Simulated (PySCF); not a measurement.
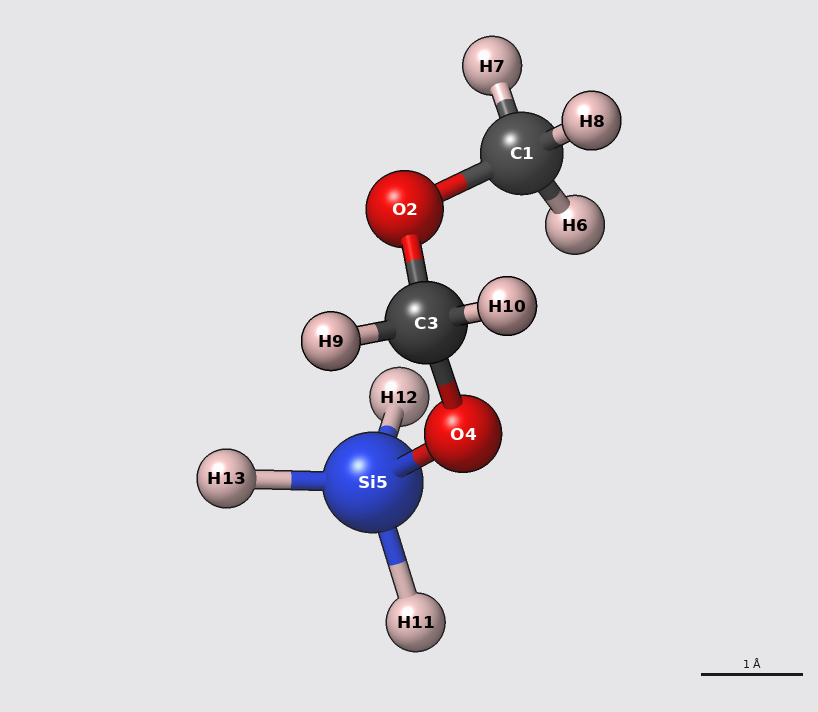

The view is orthographic, and the bar gives the scale. The computed structure is the end point of a PBE0-D3(BJ)/def2-SVP optimisation. No frequency run is at hand to confirm it as a minimum.

Reconstruct the coordinates (Å) as seen: x to the right, y up, z towards the viewer, origin at the mean of the atomic positions.

```xyz
13
C2H8O2Si
C    0.81   1.66  -0.12
O   -0.36   1.10   0.42
C   -0.14  -0.03   1.19
O    0.23  -1.14   0.43
Si  -0.68  -1.62  -0.90
H    1.34   0.95  -0.78
H    0.52   2.53  -0.72
H    1.51   1.99   0.67
H   -1.09  -0.21   1.72
H    0.66   0.14   1.93
H   -0.25  -3.02  -1.19
H   -0.41  -0.77  -2.09
H   -2.14  -1.58  -0.57
```

Time and hardware: the PBE0-D3(BJ)/def2-SVP geometry optimisation behind this (13 atoms in its input) took 96 s on one thread of Arm Neoverse V2, with a peak memory of 0.47 GiB. The host was shared with other jobs.
